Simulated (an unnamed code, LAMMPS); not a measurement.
# Molecular dynamics of liquid propylene carbonate at 300 K (117 atoms), part 3 of 3

Wanted: a short trajectory of liquid propylene carbonate at 300 K (117 atoms) with its pair distributions.

unnamed code; Kohn-Sham DFT, PBE+D4, PAW (set soft_2), plane waves.

The cell: 36 C, 27 O and 54 H. The network of contacts between molecules at the start is that of the classical potential that made the cell. The density was typed from a rule of thumb and may lie off the real one at this temperature. Sampling is at Γ alone, for a cell whose shortest periodic width is 11 Å.

So far, density (g/cm³): step 5 (distances and neighbours late in the run) 1.20.

## 6. Single point at the last frame

The last frame is solved once more, with the analyses that the dynamics left out.

input.yaml

```yaml
crystal:
  lattice:
    - [10.83035, 0.0, 0.0]
    - [0.0, 10.83035, 0.0]
    - [0.0, 0.0, 10.83035]
  atoms:
    - { symbol: C, position: [0.89589, 0.53131, 0.71417] }
    - { symbol: C, position: [0.97662, 0.41482, 0.6844] }
    - { symbol: C, position: [0.91321, 0.30003, 0.63966] }
    - { symbol: O, position: [0.94337, 0.28891, 0.51103] }
    - { symbol: C, position: [0.0312, 0.37542, 0.48656] }
    - { symbol: O, position: [0.06868, 0.39322, 0.38374] }
    - { symbol: O, position: [0.05757, 0.4436, 0.58684] }
    - { symbol: H, position: [0.84519, 0.52261, 0.80091] }
    - { symbol: H, position: [0.82368, 0.54466, 0.64576] }
    - { symbol: H, position: [0.95233, 0.61302, 0.71513] }
    - { symbol: H, position: [0.03376, 0.3948, 0.76656] }
    - { symbol: H, position: [0.94359, 0.21386, 0.67735] }
    - { symbol: H, position: [0.81601, 0.29727, 0.6449] }
    - { symbol: C, position: [0.80059, 0.94486, 0.48796] }
    - { symbol: C, position: [0.74317, 0.86226, 0.58572] }
    - { symbol: C, position: [0.67208, 0.93526, 0.68503] }
    - { symbol: O, position: [0.54697, 0.90579, 0.66823] }
    - { symbol: C, position: [0.53805, 0.81024, 0.58157] }
    - { symbol: O, position: [0.44116, 0.76426, 0.55175] }
    - { symbol: O, position: [0.65327, 0.77935, 0.54377] }
    - { symbol: H, position: [0.87258, 0.00557, 0.52716] }
    - { symbol: H, position: [0.73426, 0.00259, 0.44041] }
    - { symbol: H, position: [0.8569, 0.8929, 0.41787] }
    - { symbol: H, position: [0.81791, 0.80667, 0.62662] }
    - { symbol: H, position: [0.68625, 0.90231, 0.77637] }
    - { symbol: H, position: [0.68403, 0.03482, 0.6793] }
    - { symbol: C, position: [0.81798, 0.53366, 0.29848] }
    - { symbol: C, position: [0.6924, 0.53733, 0.24016] }
    - { symbol: C, position: [0.59725, 0.63729, 0.2559] }
    - { symbol: O, position: [0.60307, 0.71323, 0.14345] }
    - { symbol: C, position: [0.66568, 0.64823, 0.05521] }
    - { symbol: O, position: [0.68374, 0.67478, 0.94977] }
    - { symbol: O, position: [0.71141, 0.54133, 0.11023] }
    - { symbol: H, position: [0.85287, 0.44007, 0.28752] }
    - { symbol: H, position: [0.80741, 0.56051, 0.39604] }
    - { symbol: H, position: [0.88664, 0.59648, 0.25678] }
    - { symbol: H, position: [0.65192, 0.44775, 0.24599] }
    - { symbol: H, position: [0.50374, 0.59899, 0.27347] }
    - { symbol: H, position: [0.6239, 0.70419, 0.32604] }
    - { symbol: C, position: [0.34412, 0.88018, 0.8302] }
    - { symbol: C, position: [0.23987, 0.88145, 0.93218] }
    - { symbol: C, position: [0.20393, 0.00628, 0.98684] }
    - { symbol: O, position: [0.09673, 0.04116, 0.91507] }
    - { symbol: C, position: [0.0596, 0.94444, 0.85036] }
    - { symbol: O, position: [0.98474, 0.94036, 0.77233] }
    - { symbol: O, position: [0.13066, 0.83775, 0.87174] }
    - { symbol: H, position: [0.35463, 0.78433, 0.79503] }
    - { symbol: H, position: [0.43082, 0.91272, 0.87718] }
    - { symbol: H, position: [0.32235, 0.94871, 0.75814] }
    - { symbol: H, position: [0.27042, 0.81831, 0.00368] }
    - { symbol: H, position: [0.16916, 0.99336, 0.08301] }
    - { symbol: H, position: [0.26461, 0.08436, 0.9732] }
    - { symbol: C, position: [0.1357, 0.74156, 0.56565] }
    - { symbol: C, position: [0.1906, 0.8003, 0.45212] }
    - { symbol: C, position: [0.235, 0.71218, 0.34951] }
    - { symbol: O, position: [0.13903, 0.72714, 0.25355] }
    - { symbol: C, position: [0.08104, 0.83853, 0.27962] }
    - { symbol: O, position: [0.02439, 0.89251, 0.20445] }
    - { symbol: O, position: [0.11114, 0.88197, 0.39071] }
    - { symbol: H, position: [0.07198, 0.80457, 0.61568] }
    - { symbol: H, position: [0.2156, 0.72882, 0.62657] }
    - { symbol: H, position: [0.09949, 0.64868, 0.54518] }
    - { symbol: H, position: [0.26848, 0.85603, 0.48907] }
    - { symbol: H, position: [0.32766, 0.74402, 0.31088] }
    - { symbol: H, position: [0.24151, 0.62039, 0.38255] }
    - { symbol: C, position: [0.71415, 0.21322, 0.24705] }
    - { symbol: C, position: [0.81075, 0.15212, 0.1648] }
    - { symbol: C, position: [0.76039, 0.05404, 0.08199] }
    - { symbol: O, position: [0.74612, 0.11707, 0.96132] }
    - { symbol: C, position: [0.80257, 0.22493, 0.96961] }
    - { symbol: O, position: [0.80046, 0.29608, 0.88462] }
    - { symbol: O, position: [0.85634, 0.23895, 0.07834] }
    - { symbol: H, position: [0.74153, 0.29196, 0.3094] }
    - { symbol: H, position: [0.68038, 0.1283, 0.29823] }
    - { symbol: H, position: [0.63913, 0.24694, 0.1881] }
    - { symbol: H, position: [0.88428, 0.10805, 0.22149] }
    - { symbol: H, position: [0.81886, 0.97107, 0.0734] }
    - { symbol: H, position: [0.66681, 0.02478, 0.10202] }
    [... 33 atom lines left out ...]
    - { symbol: H, position: [0.09532, 0.64396, 0.00799] }
    - { symbol: H, position: [0.98038, 0.53775, 0.9906] }
    - { symbol: H, position: [0.13014, 0.52259, 0.9065] }
    - { symbol: H, position: [0.10245, 0.48671, 0.18705] }
    - { symbol: H, position: [0.08424, 0.2851, 0.16137] }
    - { symbol: H, position: [0.09886, 0.28376, 0.99792] }
kpoints:
  mp_grid: { grid: [1, 1, 1] }
hamiltonian:
  xc: pbe
  dispersion: d4
scf:
  occupations: { method: gaussian, width: 0.05 }
output:
  forces: true
  stress: true
  populations: intrinsic
  dos:
    method: { smearing: { sigma: 0.1 } }
    de: 0.1
    projected: { site_lists: { C: [C], H: [H], O: [O] } }
  eigenvalues: true
  write_density: true
  write_potential: true
  volumetric_format: npy
```

Command:

```
dft run input.yaml --threads 4 --pin off --max-ram 8192MiB --backend cpu --events-out ev --progress --plain --runs-dir out
```

Numbers of over 12 decimals in the logs are rounded to 6 here.

Output:

```text
[...]
Crystal: 117 atoms, lattice volume = 1270.362 Å³
Basis set: ecut = 420 eV, 24837 PW (Γ), exchange–correlation on 150×150×150 points (8 copies of the dense FFT grid, shifted against one another)
Bands: 297, of which v1, the nominal top of the filled ones, is band 180 counted from 1 (179 counted from 0)
Symmetry: 1 space group operations
[...]
k-points: 1
[...]
SCF iter   1: F=—  HF=-25207.018529 eV  |F-HF|=—  |Δ(HF+E_count)|=         —  Δρ=5.96e-3  dr2=5.02e-1  ethr=1.77e-3  ⟨swp⟩=6.0  Hψ=1340  notcnv=0  defer=17
[...]
SCF iter  10: F=-25206.918220 eV  HF=-25206.918220 eV  |F-HF|=1.27e-9  |Δ(HF+E_count)|=   7.24e-8  Δρ=1.56e-6  dr2=2.71e-8  ethr=2.78e-11  ⟨swp⟩=18.0  Hψ=2552  notcnv=0
SCF 1 converged in 10 iterations: F = -25206.918220 eV  dr2 = 2.71e-8
[...]
WARN: The input density's exchange-correlation potential varies sharply where the density is thin. Do not read a vacuum level from v_tot or v_xc, or from such a field of the output density. On a cell that repeats whose density bears no net charge and no dipole along the vacuum's axis use v_es (v_loc + v_h of the components); [...]
SCF converged after 10 iterations
Free energy (F): -25206.918220 eV
[...]
Internal energy: -25206.918220 eV  (E = F + TS)
E sigma→0 (E₀):  -25206.918220 eV
Fermi energy:    1.514884 eV
[...]
--- Forces (eV/Å), atoms counted from 1 ---
  atom   1  C     -0.16206090    -1.28500490    -0.32853889
  atom   2  C     -0.71079438     1.21347334     1.99775082
  atom   3  C     -0.09062807    -1.07050682    -0.47537888
  atom   4  O      0.51401104     0.73175369    -0.32222587
  atom   5  C     -1.15272341    -0.05421961    -0.56059202
  atom   6  O      0.90467663     0.05811475    -0.36238533
  atom   7  O      1.08408691     0.17558853    -0.96780676
  atom   8  H      0.24823025    -0.16411144     0.25108546
  atom   9  H     -0.13530422    -0.05072817    -0.50701247
  atom  10  H      0.49715920     0.44974711     0.18307286
  atom  11  H     -0.12318562     0.00920069    -0.16114907
  atom  12  H      0.53268037    -0.56604059     0.97249603
  atom  13  H     -1.47988099     0.43988939     0.28970768
  atom  14  C      1.09287006    -0.55210902    -0.78102631
[...]
atom 116  H     -0.42682755    -0.77071507     0.80167300
  atom 117  H     -0.50311779     0.09965747    -0.43585062
  max |Σ_I F_I| component: 1.45e-4 eV/Å
--- Stress (GPa, compression-positive) ---
        1.391635       0.854112       1.155405
        0.854112       0.388922      -0.510549
        1.155405      -0.510549       3.086657
  P = ⅓ Tr σ = 1.6224 GPa (16.224 kbar)
--- Band table (eV) ---
[...]
--- intrinsic populations: 117 sites ---
  site symbol       q [e]
     0      C      4.5530
     1      C      3.9477
     2      C      4.1694
[...]
116      H      0.8085
  spilling = -0.000000 (of n_electrons = 360.000000)
```

Wall time 15 s (4 threads of Arm Neoverse V2, shared host); peak memory 1.4 GiB; 57 s of CPU time.

The program notes that the exchange-correlation potential is rough where the density is thin.

The run gave:

- free energy: -25206.9182 eV
- free energy per atom: -215.4437 eV/atom
- SCF cycles: 10
- pressure: 1.622 GPa
- r.m.s. force component: 0.8933 eV/Å
- longest force: 3.591 eV/Å
- Fermi energy: 1.515 eV
- gap (highest filled to lowest empty level): 5.384 eV

Neighbours are counted within 1.34 Å (H-C), 1.85 Å (C-C), 1.73 Å (C-O), the cutoffs taken from the dynamics.

Length of the force by element and coordination:

| element | coordination | atoms | mean length of the force (eV/Å) | spread | least | most |
| --- | --- | --- | --- | --- | --- | --- |
| C | all | 36 | 1.81 | 0.750 | 0.372 | 3.39 |
| C | 3 | 9 | 2.26 | 0.760 | 0.938 | 3.12 |
| C | 4 | 27 | 1.66 | 0.683 | 0.372 | 3.39 |
| H | all | 54 | 0.792 | 0.422 | 0.203 | 1.78 |
| O | all | 27 | 1.71 | 0.852 | 0.341 | 3.59 |
| O | 1 | 9 | 1.79 | 0.996 | 0.655 | 3.59 |
| O | 2 | 18 | 1.67 | 0.768 | 0.341 | 3.07 |

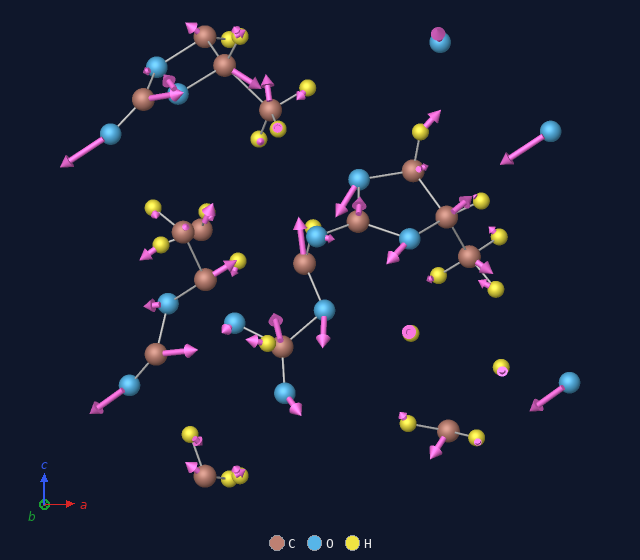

Forces as arrows; the longest in the cell is 3.59 eV/Å. Drawn is a slice 4 Å thick, seen along the normal of the ac plane. Bonds to atoms that aren't drawn are left out.

Intrinsic-atomic-orbital charges by element and coordination:

```
element  coordination  atoms  mean charge (e)  spread   least    most
      C           all     36            0.006   0.430  -0.553   0.673
      C             3      9            0.658  0.0063   0.650   0.673
      C             4     27           -0.211   0.240  -0.553   0.056
      H           all     54            0.190  0.0164   0.148   0.218
      O           all     27           -0.387  0.0619  -0.506  -0.318
      O             1      9           -0.472  0.0174  -0.506  -0.444
      O             2     18           -0.345  0.0151  -0.369  -0.318
```

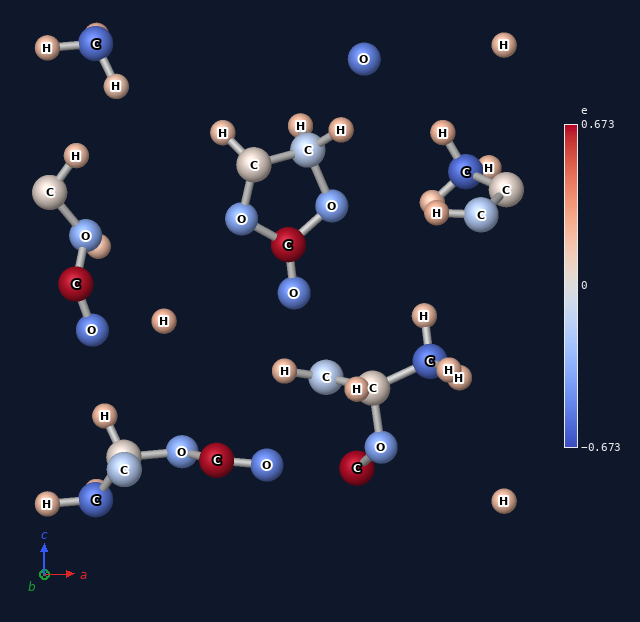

Atoms coloured by intrinsic-atomic-orbital charge. Drawn is a slice 4 Å thick, seen along the normal of the ac plane. Bonds to atoms that aren't drawn are left out.

States in the cell by windows of 1 eV, zero at the Fermi level; the larger projections on atomic orbitals stand beside the total:

```
from (eV)  to (eV)  total   C p   O p  H s
      -10       -9   17.3   8.4   5.7  2.1
       -9       -8   33.9  12.9  11.1  5.3
       -8       -7   27.7   9.6  11.7  3.3
       -7       -6   42.5  19.8  13.8  6.6
       -6       -5   37.2  13.5  15.1  6.8
       -5       -4   22.0   9.8   7.1  4.0
       -4       -3   47.8   5.8  37.1  3.9
       -3       -2    5.7   1.1   3.8  0.6
       -2        2    0.0   0.0   0.0  0.0
        2        3    4.9   1.9   1.2  0.8
        3        4   25.3  10.2   6.5  3.0
        4        5   23.2   5.9   1.8  5.3
```

Between -26 and -10 eV lie 126 more states.

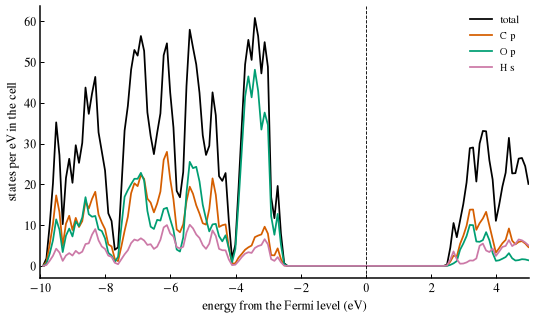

Total and projected density of states, with the broadening of the input.

The levels nearest the highest filled one (over half full), pooled over k-points and spins:

| level less the highest filled one (eV) | occupation |
| --- | --- |
| -0.370 | 2 |
| -0.338 | 2 |
| -0.311 | 2 |
| -0.300 | 2 |
| -0.0502 | 2 |
| 0 | 2 |
| 5.38 | 0 |
| 5.61 | 0 |
| 5.75 | 0 |
| 5.86 | 0 |
| 5.90 | 0 |
| 5.99 | 0 |

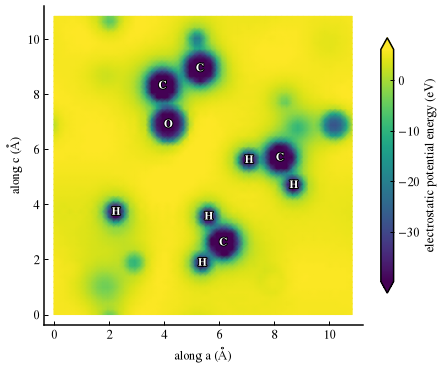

Electrostatic potential energy in the ac plane at fractional y = 0.531, with atoms of C and H and O within 0.2 Å of it. With pseudopotentials it is smooth inside the atoms' cores, unlike the true potential. The map starts off the cell's origin, so that atoms lie inside it.

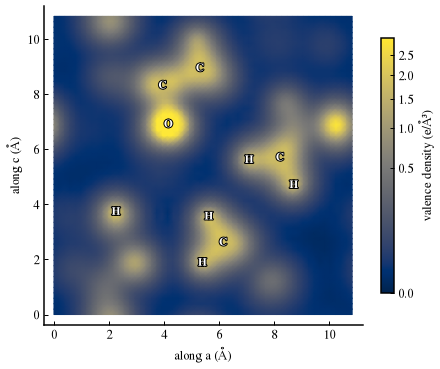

Valence density in the ac plane at fractional y = 0.531, with atoms of C and H and O within 0.2 Å of it. It is the smooth field of the valence electrons, not physical close to the nuclei. The map starts off the cell's origin, so that atoms lie inside it. The colour scale is stretched toward low values.

Mean intrinsic-atomic-orbital charges: C +0.01, H +0.19, O -0.39 e. The largest share in the top eV of filled states is O p (76 % of the projected weight), and in the lowest eV of empty states C p (48 % of the projected weight).

Local excerpt of 8 atoms (numbers count through the whole input) about O45, which bears the longest force; x, y, z are measured from there.

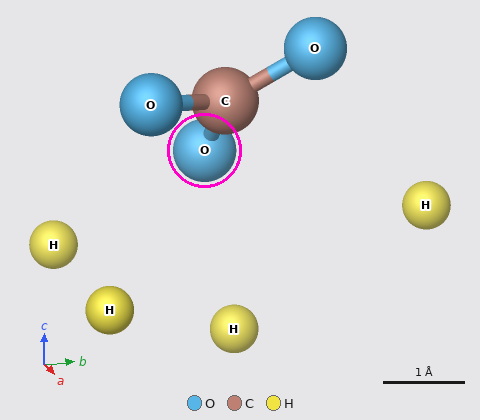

The atoms of the table, within 3.2 Å (arrows a, b, c point along x, y, z); some may hide others; the central atom is ringed.

```
atom      x      y      z  distance (Å)  bonds  intrinsic-atomic-orbital charge (e)     Fx     Fy  Fz (eV/Å)
 O45   0.00   0.00   0.00          0.00      1                                -0.48  -2.92   0.63      -1.99
 C44   0.81   0.04   0.85          1.17      3                                 0.66   2.12  -2.01       0.54
 O46   1.58  -1.11   1.08          2.21      2                                -0.37  -0.62   1.36       0.87
 O43   1.21   1.09   1.55          2.25      2                                -0.34  -0.42   0.24      -0.19
 H60   0.94  -1.47  -1.70          2.44      1                                 0.19   0.10  -0.45      -0.37
 H24  -1.81  -1.45  -1.58          2.80      1                                 0.20  -0.17   0.08       0.12
 H21  -1.21   0.71  -2.66          3.00      1                                 0.20  -0.39  -0.09       0.39
 H12  -0.45   2.96  -1.03          3.17      1                                 0.20   0.53  -0.57       0.97
```

The column of bonds counts only the pairs H-C within 1.34 Å, C-C within 1.85 Å, C-O within 1.73 Å; other neighbours, such as metal atoms beside each other in a compound, aren't counted, and periodic images can show an atom twice.

## 7. With hamiltonian.xc = "pbesol"

PBEsol restores the gradient expansion of exchange for slowly varying densities and usually gives shorter bonds in solids than PBE. Changed here: hamiltonian.xc = "pbesol".

This step: Kohn-Sham DFT, PBEsol+D4, PAW (set soft_2), plane waves (unnamed code).

input.yaml, the sections that differ from step 6:

```yaml
hamiltonian:
  xc: pbesol
  dispersion: d4
output:
  forces: true
  stress: true
  populations: true
  dos:
    method: { smearing: { sigma: 0.1 } }
    de: 0.1
    projected: { site_lists: { C: [C], H: [H], O: [O] } }
  eigenvalues: true
# crystal, kpoints, scf: as in step 6
```

Output:

```text
[...]
Crystal: 117 atoms, lattice volume = 1270.362 Å³
Basis set: ecut = 420 eV, 24837 PW (Γ), exchange–correlation on 150×150×150 points (8 copies of the dense FFT grid, shifted against one another)
Bands: 297, of which v1, the nominal top of the filled ones, is band 180 counted from 1 (179 counted from 0)
Symmetry: 1 space group operations
[...]
k-points: 1
[...]
SCF iter   1: F=—  HF=-24861.267887 eV  |F-HF|=—  |Δ(HF+E_count)|=         —  Δρ=7.39e-3  dr2=6.23e-1  ethr=1.77e-3  ⟨swp⟩=6.0  Hψ=1347  notcnv=0  defer=17
[...]
SCF iter   9: F=—  HF=-24861.146218 eV  |F-HF|=—  |Δ(HF+E_count)|=   9.61e-7  Δρ=5.15e-6  dr2=3.03e-7  ethr=9.18e-10  ⟨swp⟩=2.0  Hψ=365  notcnv=0  defer=110
SCF iter  10: F=-24861.146218 eV  HF=-24861.146218 eV  |F-HF|=6.37e-8  |Δ(HF+E_count)|=   3.76e-7  Δρ=1.66e-6  dr2=3.60e-8  ethr=2.78e-11  ⟨swp⟩=14.0  Hψ=1884  notcnv=0
SCF 1 converged in 10 iterations: F = -24861.146218 eV  dr2 = 3.60e-8
[...]
SCF converged after 10 iterations
Free energy (F): -24861.146218 eV
[...]
Internal energy: -24861.146218 eV  (E = F + TS)
E sigma→0 (E₀):  -24861.146218 eV
Fermi energy:    1.512499 eV
[...]
Σ components = -24861.146218   (vs F -24861.146218, Δ=0.00e0)
--- Forces (eV/Å), atoms counted from 1 ---
  atom   1  C      0.04144503    -1.55385935    -0.40886657
  atom   2  C     -0.78331380     1.30920184     1.67529392
  atom   3  C      0.16874314    -0.81300285    -0.72558105
  atom   4  O      0.66358701     0.94265319    -0.10767197
[...]
atom 117  H     -0.54552129     0.05058769    -0.55652413
  max |Σ_I F_I| component: 2.23e-4 eV/Å
--- Stress (GPa, compression-positive) ---
        0.525216       0.865728       1.149679
        0.865728      -0.192255      -0.575737
        1.149678      -0.575737       2.048419
  P = ⅓ Tr σ = 0.7938 GPa (7.938 kbar)
--- Band table (eV) ---
[...]
--- Löwdin populations: 117 sites ---
  site symbol       q [e]
     0      C      4.5024
     1      C      3.9029
     2      C      4.1093
[...]
116      H      0.7888
  spilling = 0.012832 (of n_electrons = 360.000000)
```

It took 14 s on 4 threads; peak memory 1.4 GiB; 54 s of CPU time.

Geometry and reference: those of the single point at the last frame.

Forces differ from those of the single point at the last frame by 144 meV/Å r.m.s., 16 % of their size; the pressure by -0.83 GPa and the gap by -0.026 eV.

## 8. Results

```json
{
 "mean temperature, second half": "312.6 K",
 "temperature swing, second half": "17.83 K",
 "slope of the conserved energy against time, by least squares": "-0.1594 meV/atom/ps",
 "free energy per atom": "-215.4437 eV/atom",
 "pressure": "1.622 GPa",
 "r.m.s. force component": "0.8933 eV/Å",
 "gap (highest filled to lowest empty level)": "5.384 eV",
 "wall time of the 4 DFT runs": "42 min"
}
```

What this shows: Over the second half of 200 fs the temperature averages 313 K with swings of 18 K r.m.s. The conserved energy stays within 0.100 meV/atom, peak to peak. The run spans 0.20 ps, too short for its means to be equilibrium values. With the cutoffs above, 75 % of C atoms have 4, all H atoms have 1 and 67 % of O atoms have 2 bonded neighbours. Filled and empty levels are parted by 5.38 eV (at Γ alone); a semilocal functional tends to put such gaps too low. In a disordered cell it changes from sample to sample and from frame to frame.

**Limits.** The network of contacts between molecules at the start is that of the classical potential that made the cell; DFT moved the atoms only locally, and no bond changed. The pressure of 1.6 GPa is that of one thermal frame at a volume set beforehand, without the kinetic term and with the strain of bonds inside molecules.

[Logs are printed without paths, hosts, clocks, repeated set-up lines and the standing remarks that a program may print on its own settings, such as how far it seeks lower states.]

[Hosts, paths, dates, database ids (printed as entryN), source tags and the programs' standing remarks are cut or masked in the printed files.]
